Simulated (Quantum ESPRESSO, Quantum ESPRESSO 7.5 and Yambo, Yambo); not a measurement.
**Quasiparticle gap of CdCl2 (1T monolayer) in Yambo**

Wanted: ground state, empty states, screening and self-energy for CdCl2 (1T monolayer).

Program: Quantum ESPRESSO 7.5 and Yambo 5.3.0. Level of theory: PBE and many-body steps on it, plane waves. Results are calculated unless marked as measured.

### Step 1. The starting structure

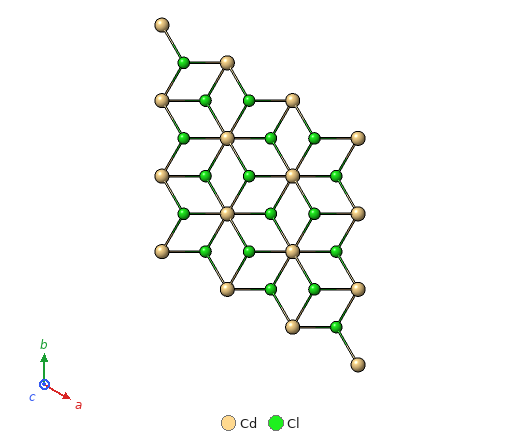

The cell as given, from above (cadmium orange, chlorine green). 3×3×1 cells are drawn. Some periodic images of atoms are drawn too.

The cell holds 3 atoms: 1 Cd and 2 Cl. Cell: a = 3.905 Å, b = 3.905 Å, c = 15.000 Å, α = 90.0°, β = 90.0°, γ = 120.0°. Vacuum lies along c.

Coordinates:

```cif
data_structure
_symmetry_space_group_name_H-M 'P 1'
_symmetry_Int_Tables_number 1
_cell_length_a 3.9046
_cell_length_b 3.9046
_cell_length_c 15.0000
_cell_angle_alpha 90.000
_cell_angle_beta 90.000
_cell_angle_gamma 120.000
_cell_volume 198.05
loop_
_atom_site_label
_atom_site_type_symbol
_atom_site_fract_x
_atom_site_fract_y
_atom_site_fract_z
_atom_site_occupancy
Cd1 Cd 0.00000 0.00000 0.50000 1
Cl2 Cl 0.33333 0.66667 0.59577 1
Cl3 Cl 0.66667 0.33333 0.40423 1
```

The structure was relaxed with PBE. The runs that relaxed it are not among those shown.

### Step 2. Ground state

This step: Quantum ESPRESSO 7.5; DFT, PBE with spin-orbit coupling, plane waves, norm-conserving pseudopotentials.

The ground-state density comes first.

pw.in reads:

```
&control
  calculation = 'scf'
  prefix = 'x'
  outdir = 'o'
  pseudo_dir = 'pseudo'
/
&system
  ibrav = 0
  nat = 3
  ntyp = 2
  ecutwfc = 94.0
  nbnd = 44
  force_symmorphic = .true.
  noncolin = .true.
  lspinorb = .true.
/
&electrons
  conv_thr = 1e-10
  electron_maxstep = 80
  mixing_beta = 0.5
/
ATOMIC_SPECIES
  Cd 112.41 Cd.upf
  Cl 35.45 Cl.upf
CELL_PARAMETERS angstrom
  3.9045646920 -0.0000000000 0.0000000000
  -1.9522823460 3.3814522140 0.0000000000
  0.0000000000 0.0000000000 15.0000000000
ATOMIC_POSITIONS crystal
  Cd 0.0000000000 0.0000000000 0.5000000000
  Cl 0.3333333333 0.6666666667 0.5957725174
  Cl 0.6666666667 0.3333333333 0.4042274826
K_POINTS automatic
  9 9 1 0 0 0
```

Started as:

```
$ OMP_NUM_THREADS=1 mpirun -n 4 pw.x -nk 4 -in pw.in > pw.out
```

Output:

```text
Program PWSCF v.7.5 starts

     This program is part of the open-source Quantum ESPRESSO suite
     for quantum simulation of materials; please cite
         "P. Giannozzi et al., J. Phys.:Condens. Matter 21 395502 (2009);
         "P. Giannozzi et al., J. Phys.:Condens. Matter 29 465901 (2017);
         "P. Giannozzi et al., J. Chem. Phys. 152 154105 (2020);
     in publications or presentations arising from this work. More details at
     Message from routine setup:
     using ibrav=0 with symmetry is DISCOURAGED, use correct ibrav instead

     G-vector sticks info

     bravais-lattice index     =            0
     lattice parameter (alat)  =       7.3786  a.u.
     unit-cell volume          =    1336.4839 (a.u.)^3
     number of atoms/cell      =            3
     number of atomic types    =            2
     number of electrons       =        34.00
     number of Kohn-Sham states=           44
     kinetic-energy cutoff     =      94.0000  Ry
     charge density cutoff     =     376.0000  Ry
     scf convergence threshold =      1.0E-10
     mixing beta               =       0.5000
     number of iterations used =            8  plain     mixing
     Exchange-correlation= PBE
                           (   1   4   3   4   0   0   0)
     Non magnetic calculation with spin-orbit

     celldm(1)=   7.378558  celldm(2)=   0.000000  celldm(3)=   0.000000
     celldm(4)=   0.000000  celldm(5)=   0.000000  celldm(6)=   0.000000

     crystal axes: (cart. coord. in units of alat)
               a(1) = (   1.000000  -0.000000   0.000000 )
               a(2) = (  -0.500000   0.866025   0.000000 )
               a(3) = (   0.000000   0.000000   3.841657 )

     reciprocal axes: (cart. coord. in units 2 pi/alat)
               b(1) = (  1.000000  0.577350 -0.000000 )
               b(2) = (  0.000000  1.154701 -0.000000 )
               b(3) = ( -0.000000 -0.000000  0.260304 )
     Pseudo is Norm-conserving + core correction, Zval = 20.0
     Generated using ONCVPSP code by D. R. Hamann
     Using radial grid of 1368 points, 10 beta functions with:
     Pseudo is Norm-conserving + core correction, Zval =  7.0
     Generated using ONCVPSP code by D. R. Hamann
     Using radial grid of 1028 points, 10 beta functions with:
     Cd               20.00   112.41000     Cd( 1.00)
     Cl                7.00    35.45000     Cl( 1.00)

     12 Sym. Ops., with inversion, found

   Cartesian axes

     site n.     atom                  positions (alat units)
         1        Cd     tau(   1) = (   0.0000000   0.0000000   1.9208287  )
         2        Cl     tau(   2) = (  -0.0000000   0.5773503   2.2887539  )
         3        Cl     tau(   3) = (   0.5000000   0.2886751   1.5529035  )

     number of k points=    12
                       cart. coord. in units 2pi/alat
        k(    1) = (   0.0000000   0.0000000   0.0000000), wk =   0.0123457
        k(    2) = (   0.0000000   0.1283001   0.0000000), wk =   0.0740741
        k(    3) = (   0.0000000   0.2566001   0.0000000), wk =   0.0740741
        k(    4) = (   0.0000000   0.3849002   0.0000000), wk =   0.0740741
        k(    5) = (   0.0000000   0.5132002   0.0000000), wk =   0.0740741
        k(    6) = (   0.1111111   0.1924501   0.0000000), wk =   0.0740741
        k(    7) = (   0.1111111   0.3207501   0.0000000), wk =   0.1481481
        k(    8) = (   0.1111111   0.4490502   0.0000000), wk =   0.1481481
        k(    9) = (   0.1111111   0.5773503   0.0000000), wk =   0.0740741
        k(   10) = (   0.2222222   0.3849002   0.0000000), wk =   0.0740741
        k(   11) = (   0.2222222   0.5132002   0.0000000), wk =   0.1481481
        k(   12) = (   0.3333333   0.5773503   0.0000000), wk =   0.0246914

     Dense  grid:   164551 G-vectors     FFT dimensions: (  45,  45, 180)

     Initial potential from superposition of free atoms

     starting charge      33.9997, renormalised to      34.0000
     Starting wfcs are   36 randomized atomic wfcs +    8 random wfcs

     per-process dynamical memory:   281.4 Mb

     Self-consistent Calculation

     iteration #  1     ecut=    94.00 Ry     beta= 0.50

     Threshold (ethr) on eigenvalues was too large:
     Diagonalizing with lowered threshold

     total energy              =    -416.40427468 Ry
     estimated scf accuracy    <       0.15109398 Ry

     iteration #  2     ecut=    94.00 Ry     beta= 0.50

     total energy              =    -416.44313356 Ry
     estimated scf accuracy    <       0.02377800 Ry

     iteration #  3     ecut=    94.00 Ry     beta= 0.50

     total energy              =    -416.44711064 Ry
     estimated scf accuracy    <       0.00174673 Ry

     iteration #  4     ecut=    94.00 Ry     beta= 0.50

     total energy              =    -416.44732393 Ry
     estimated scf accuracy    <       0.00012838 Ry

     iteration #  5     ecut=    94.00 Ry     beta= 0.50

     total energy              =    -416.44734197 Ry
     estimated scf accuracy    <       0.00001057 Ry

     iteration #  6     ecut=    94.00 Ry     beta= 0.50

     total energy              =    -416.44734324 Ry
     estimated scf accuracy    <       0.00000026 Ry

     iteration #  7     ecut=    94.00 Ry     beta= 0.50

     total energy              =    -416.44734338 Ry
     estimated scf accuracy    <       0.00000002 Ry

     iteration #  8     ecut=    94.00 Ry     beta= 0.50

     total energy              =    -416.44734339 Ry
     estimated scf accuracy    <          3.4E-09 Ry

     iteration #  9     ecut=    94.00 Ry     beta= 0.50

     total energy              =    -416.44734339 Ry
     estimated scf accuracy    <          2.1E-10 Ry

     iteration # 10     ecut=    94.00 Ry     beta= 0.50

     total energy              =    -416.44734339 Ry
     estimated scf accuracy    <          1.1E-10 Ry

     iteration # 11     ecut=    94.00 Ry     beta= 0.50

     End of self-consistent calculation

          k = 0.0000 0.0000 0.0000 ( 20595 PWs)   bands (ev):

  -103.5803-103.5803 -68.7002 -68.7002 -62.8897 -62.8897 -62.8839 -62.8839
   -16.9579 -16.9579 -16.4431 -16.4431 -10.1942 -10.1942 -10.0992 -10.0992
    -9.6101  -9.6101  -9.3727  -9.3727  -9.3465  -9.3465  -6.0138  -6.0138
    -4.1944  -4.1944  -4.0607  -4.0607  -4.0439  -4.0439  -3.6083  -3.6083
    -3.5599  -3.5599   0.3184   0.3184   2.6535   2.6535   4.1276   4.1276
     4.3984   4.3984   5.5093   5.5093

          k = 0.0000 0.1283 0.0000 ( 20603 PWs)   bands (ev):

  -103.5803-103.5803 -68.7003 -68.7003 -62.8898 -62.8898 -62.8840 -62.8840
   -16.9119 -16.9119 -16.4417 -16.4417 -10.1726 -10.1726 -10.0813 -10.0813
    -9.5830  -9.5830  -9.3751  -9.3751  -9.3399  -9.3399  -6.0563  -6.0563
    -4.3788  -4.3788  -4.1899  -4.1899  -4.0484  -4.0484  -3.8115  -3.8115
    -3.5896  -3.5896   0.6217   0.6217   3.0309   3.0309   4.1831   4.1831
     4.5311   4.5311   5.1825   5.1825

          k = 0.0000 0.2566 0.0000 ( 20590 PWs)   bands (ev):

  -103.5803-103.5803 -68.7004 -68.7004 -62.8898 -62.8898 -62.8843 -62.8843
   -16.7907 -16.7907 -16.4393 -16.4393 -10.1351 -10.1351 -10.0205 -10.0205
    -9.5297  -9.5297  -9.3609  -9.3609  -9.3149  -9.3149  -6.2044  -6.2044
    -4.9236  -4.9236  -4.4415  -4.4415  -4.2707  -4.2707  -3.9264  -3.9264
    -3.6024  -3.6024   1.1599   1.1599   3.5544   3.5544   4.4041   4.4041
     4.9203   4.9203   5.1918   5.1918

          k = 0.0000 0.3849 0.0000 ( 20584 PWs)   bands (ev):

     [... further k-points ...]

     highest occupied, lowest unoccupied level (ev):    -3.5599    0.3184

!    total energy              =    -416.44734339 Ry
     estimated scf accuracy    <          8.8E-13 Ry

     The total energy is the sum of the following terms:
     one-electron contribution =   -1075.78889407 Ry
     hartree contribution      =     536.88056840 Ry
     xc contribution           =     -66.40727583 Ry
     ewald contribution        =     188.86825810 Ry

     convergence has been achieved in  11 iterations

     XML data file, charge density, pseudopotentials, collected wavefunctions

=------------------------------------------------------------------------------=
   JOB DONE.
=------------------------------------------------------------------------------=
```

Elapsed: 2.6 min, on 4 MPI ranks of Arm Neoverse V1, shared host; peak memory 2 GiB; 10 min of CPU time.

This step gave:

```yaml
total_energy: -5666.0548 eV
gap: 3.878 eV
k_of_the_valence_top: 0, 0, 0
k_of_the_conduction_bottom: 0, 0, 0
least_direct_gap: 3.878 eV
```

The gap is direct, at Γ.

### Step 3. Bands along the symmetry lines

Levels along a band path, at the cheap level, show where the edges lie and whether the meshes to come will hold them.

pw.in reads:

```
&control
  calculation = 'bands'
  prefix = 'x'
  outdir = 'o'
  pseudo_dir = 'pseudo'
/
&system
  ibrav = 0
  nat = 3
  ntyp = 2
  ecutwfc = 94.0
  nbnd = 46
  force_symmorphic = .true.
  noncolin = .true.
  lspinorb = .true.
/
&electrons
  conv_thr = 1e-9
  electron_maxstep = 80
  diago_full_acc = .true.
  diago_thr_init = 5e-6
/
ATOMIC_SPECIES
  Cd 112.41 Cd.upf
  Cl 35.45 Cl.upf
CELL_PARAMETERS angstrom
  3.9045646920 -0.0000000000 0.0000000000
  -1.9522823460 3.3814522140 0.0000000000
  0.0000000000 0.0000000000 15.0000000000
ATOMIC_POSITIONS crystal
  Cd 0.0000000000 0.0000000000 0.5000000000
  Cl 0.3333333333 0.6666666667 0.5957725174
  Cl 0.6666666667 0.3333333333 0.4042274826
K_POINTS crystal
  25
  0.00000000 0.00000000 0.00000000 1
  0.06250000 0.00000000 0.00000000 1
  0.12500000 0.00000000 0.00000000 1
  0.18750000 0.00000000 0.00000000 1
  0.25000000 0.00000000 0.00000000 1
  0.31250000 0.00000000 0.00000000 1
  0.37500000 0.00000000 0.00000000 1
  0.43750000 0.00000000 0.00000000 1
  0.50000000 0.00000000 0.00000000 1
  0.47916667 0.04166667 0.00000000 1
  0.45833333 0.08333333 0.00000000 1
  0.43750000 0.12500000 0.00000000 1
  0.41666666 0.16666666 0.00000000 1
  0.39583333 0.20833333 0.00000000 1
  0.37500000 0.25000000 0.00000000 1
  0.35416666 0.29166666 0.00000000 1
  0.33333333 0.33333333 0.00000000 1
  0.29166666 0.29166666 0.00000000 1
  0.25000000 0.25000000 0.00000000 1
  0.20833333 0.20833333 0.00000000 1
  0.16666666 0.16666666 0.00000000 1
  0.12500000 0.12500000 0.00000000 1
  0.08333333 0.08333333 0.00000000 1
  0.04166667 0.04166667 0.00000000 1
  0.00000000 0.00000000 0.00000000 1
```

Output:

```text
[banner, memory and clock lines left out]
Program PWSCF v.7.5 starts

     Atomic positions and unit cell read from directory:
     o/x.save/

     Message from routine setup:
     using ibrav=0 with symmetry is DISCOURAGED, use correct ibrav instead

     G-vector sticks info

     bravais-lattice index     =            0
     lattice parameter (alat)  =       7.3786  a.u.
     unit-cell volume          =    1336.4839 (a.u.)^3
     number of atoms/cell      =            3
     number of atomic types    =            2
     number of electrons       =        34.00
     number of Kohn-Sham states=           46
     kinetic-energy cutoff     =      94.0000  Ry
     charge density cutoff     =     376.0000  Ry
     Exchange-correlation= PBE
                           (   1   4   3   4   0   0   0)
     Non magnetic calculation with spin-orbit

     celldm(1)=   7.378558  celldm(2)=   0.000000  celldm(3)=   0.000000
     celldm(4)=   0.000000  celldm(5)=   0.000000  celldm(6)=   0.000000

     crystal axes: (cart. coord. in units of alat)
               a(1) = (   1.000000  -0.000000   0.000000 )
               a(2) = (  -0.500000   0.866025   0.000000 )
               a(3) = (   0.000000   0.000000   3.841657 )

     reciprocal axes: (cart. coord. in units 2 pi/alat)
               b(1) = (  1.000000  0.577350 -0.000000 )
               b(2) = (  0.000000  1.154701 -0.000000 )
               b(3) = ( -0.000000 -0.000000  0.260304 )
     Pseudo is Norm-conserving + core correction, Zval = 20.0
     Generated using ONCVPSP code by D. R. Hamann
     Using radial grid of 1368 points, 10 beta functions with:
     Pseudo is Norm-conserving + core correction, Zval =  7.0
     Generated using ONCVPSP code by D. R. Hamann
     Using radial grid of 1028 points, 10 beta functions with:
     Cd               20.00   112.41000     Cd( 1.00)
     Cl                7.00    35.45000     Cl( 1.00)

     12 Sym. Ops., with inversion, found

   Cartesian axes

     site n.     atom                  positions (alat units)
         1        Cd     tau(   1) = (   0.0000000   0.0000000   1.9208287  )
         2        Cl     tau(   2) = (  -0.0000000   0.5773503   2.2887539  )
         3        Cl     tau(   3) = (   0.5000000   0.2886751   1.5529035  )

     number of k points=    25
                       cart. coord. in units 2pi/alat
        k(    1) = (   0.0000000   0.0000000   0.0000000), wk =   0.0400000
        k(    2) = (   0.0625000   0.0360844   0.0000000), wk =   0.0400000
        k(    3) = (   0.1250000   0.0721688   0.0000000), wk =   0.0400000
[...]
[... 13 further rows ...]
        k(   24) = (   0.0416667   0.0721688   0.0000000), wk =   0.0400000
        k(   25) = (   0.0000000   0.0000000   0.0000000), wk =   0.0400000

     Dense  grid:   164551 G-vectors     FFT dimensions: (  45,  45, 180)

     The potential is recalculated from file :
     o/x.save/charge-density

     Starting wfcs are   36 randomized atomic wfcs +   10 random wfcs

     Band Structure Calculation

     End of band structure calculation

          k = 0.0000 0.0000 0.0000 ( 20595 PWs)   bands (ev):

  -103.5803-103.5803 -68.7002 -68.7002 -62.8898 -62.8898 -62.8840 -62.8840
   -16.9579 -16.9579 -16.4431 -16.4431 -10.1942 -10.1942 -10.0992 -10.0992
    -9.6101  -9.6101  -9.3727  -9.3727  -9.3465  -9.3465  -6.0138  -6.0138
    -4.1944  -4.1944  -4.0607  -4.0607  -4.0439  -4.0439  -3.6083  -3.6083
[...]
4.3984   4.3984   5.5094   5.5094   5.7882   5.7886

          k = 0.0625 0.0361 0.0000 ( 20615 PWs)   bands (ev):

  -103.5803-103.5803 -68.7003 -68.7003 -62.8898 -62.8898 -62.8840 -62.8840
[...]
4.4407   4.4407   5.3825   5.3825   5.7402   5.7403

          k = 0.1250 0.0722 0.0000 ( 20615 PWs)   bands (ev):

  -103.5803-103.5803 -68.7003 -68.7003 -62.8898 -62.8898 -62.8841 -62.8841
[...]
4.5660   4.5660   5.1366   5.1366   5.8675   5.8675

[...]
k = 0.0417 0.0722 0.0000 ( 20613 PWs)   bands (ev):

  -103.5803-103.5803 -68.7003 -68.7003 -62.8898 -62.8898 -62.8840 -62.8840
[...]
4.4547   4.4547   5.3422   5.3422   5.7507   5.7515

          k = 0.0000 0.0000 0.0000 ( 20595 PWs)   bands (ev):

  -103.5803-103.5803 -68.7002 -68.7002 -62.8898 -62.8898 -62.8840 -62.8840
[...]
-4.1944  -4.1944  -4.0607  -4.0607  -4.0439  -4.0439  -3.6083  -3.6083
    -3.5599  -3.5599   0.3184   0.3184   2.6535   2.6535   4.1276   4.1277
     4.3984   4.3984   5.5093   5.5094   5.7880   5.7882

     XML data file, pseudopotentials, collected wavefunctions
```

Wall time 1.9 min (4 MPI ranks); peak memory 1.2 GiB; 7.4 min of CPU time.

Numbers from this step:

* gap: 3.878 eV
* k of the valence top: 0, 0, 0
* k of the conduction bottom: 0, 0, 0
* least direct gap: 3.878 eV

The gap is 3.878 eV, as in the run before at this level.

Electronic bands along the path, in eV, zero at the top of the highest filled band:

```csv
point,band 31,band 32,band 33,band 34,band 35,band 36,band 37,band 38
Γ,-0.05,-0.05,0.00,0.00,3.88,3.88,6.21,6.21
M,-0.15,-0.15,-0.05,-0.05,4.77,4.77,7.10,7.10
K,-0.25,-0.25,-0.23,-0.23,5.28,5.28,8.52,8.52
Γ,-0.05,-0.05,0.00,0.00,3.88,3.88,6.21,6.21
```

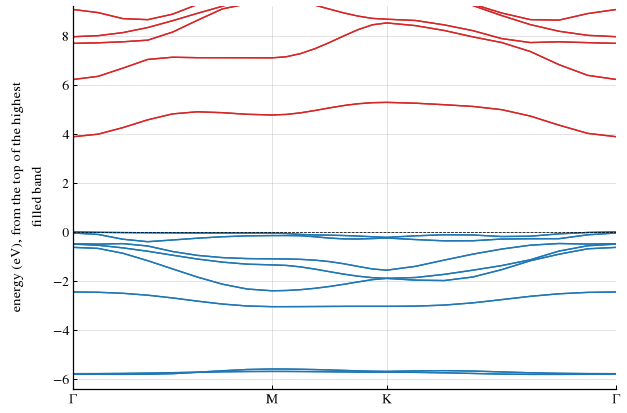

Electronic bands along the path; lines of filled and empty bands in two colours.

[end of part 1 of 3]

[Paths, hosts, dates, memory and timing lines, banners, echoed tables and standing remarks are left out of the program output.]

[Logs are printed without paths, hosts, clocks, repeated set-up lines and the standing remarks that a program may print on its own settings, such as how far it seeks lower states.]

[Runs of the session that timed out or met a known fault of the program may be left out.]

[Hosts, paths, dates, database ids (printed as entryN), source tags and the programs' standing remarks are cut or masked in the printed files.]
